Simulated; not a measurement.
# Electrostatic potential of Au(322)

A slab of Au(322) between vacuum on both sides (PBE, 20 × 6 k-points in the plane). The curve is the electrostatic potential energy of an electron, averaged over planes parallel to the surface; zero is the Fermi level.

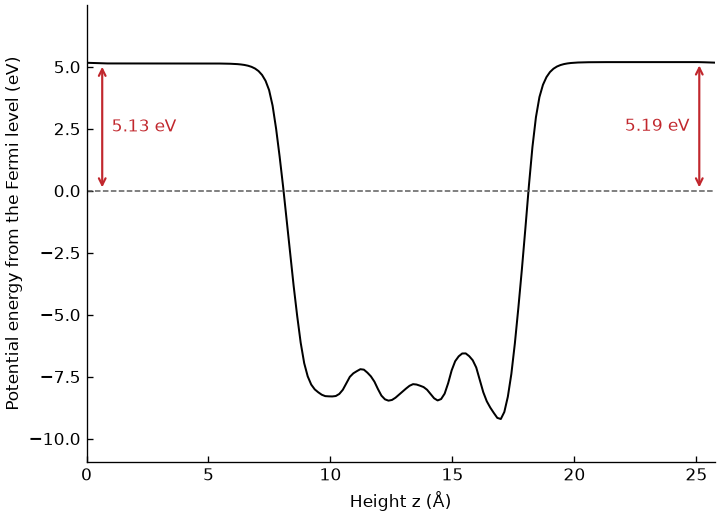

Away from the slab the potential is flat, and its height above the Fermi level is the work function: 5.19 eV on the upper face and 5.13 eV on the lower one. The difference of 0.06 eV is the step that the slab's dipole makes between its two sides. Near the atoms the curve depends on how their cores are smoothed; only its flat parts count here.

Unless a measurement is named, the values are calculated.

The run (SCF and DOS, PBE, Au, 19 atoms, k-mesh 20×6×1, cutoff 420 eV) took 3.8 min on 4 threads of Intel Xeon Platinum 8559C (Emerald Rapids), shared host.
